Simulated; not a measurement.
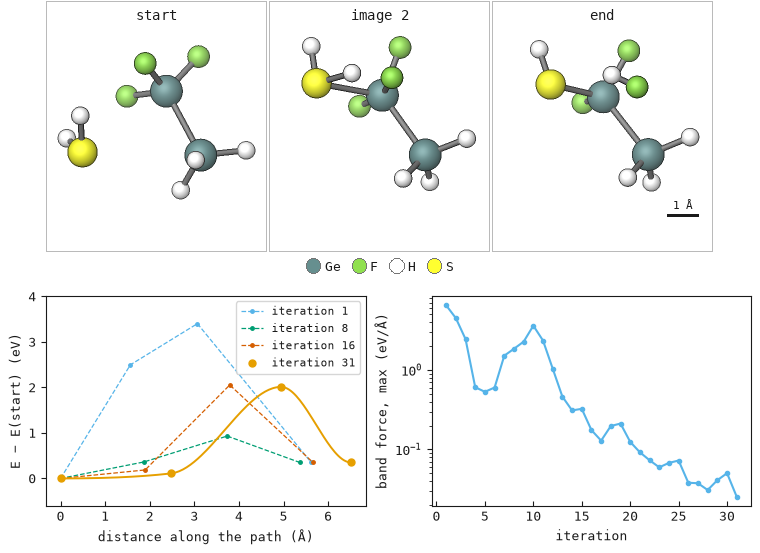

A search for the minimum-energy path of Ge2H5SF3, made up at the start of Ge2H3F3 and H₂S by the nudged elastic band. Images are numbered from 0 (start) to 3 (end). The plot follows the band through its iterations. A ball-and-stick model, seen at a tilt.

All numbers below come from RHF/def2-SVP. Set-up: 2 movable images; climbing image; force threshold 0.05 eV/Å; iteration limit 60; starting path through a guess of the saddle point.

How did the profile develop, and is the result final?

Answer. The run is converged, with reservations. The band converged in 31 iterations. The largest component of the band force went from 6.5 to 0.025 eV/Å. The climbing image converged on the top of the path. Its curvatures weren't checked. So few images resolve the path coarsely. The first iteration put the highest image at 3.40 eV. Forward barrier 2.01 eV, backward barrier 1.66 eV, with image 2 at the top; the reaction energy is +0.35 eV.

Limits of the set-up: the start holds two separate molecules, 2.8 Å apart at their closest, whose relative position is a soft coordinate and is computed without a dispersion correction; Hartree-Fock leaves out electron correlation.

The run behind this (11 atoms in its input) needed 1.9 min (wall time) on 4 threads of Arm Neoverse V2, with a peak memory of 0.52 GiB. The command was `dft run input.yaml --threads 4 --pin off --max-ram 5120MiB --backend cpu --events-out ev --progress --plain --runs-dir out`. The host was shared, so the time is rough. The program was a development build.
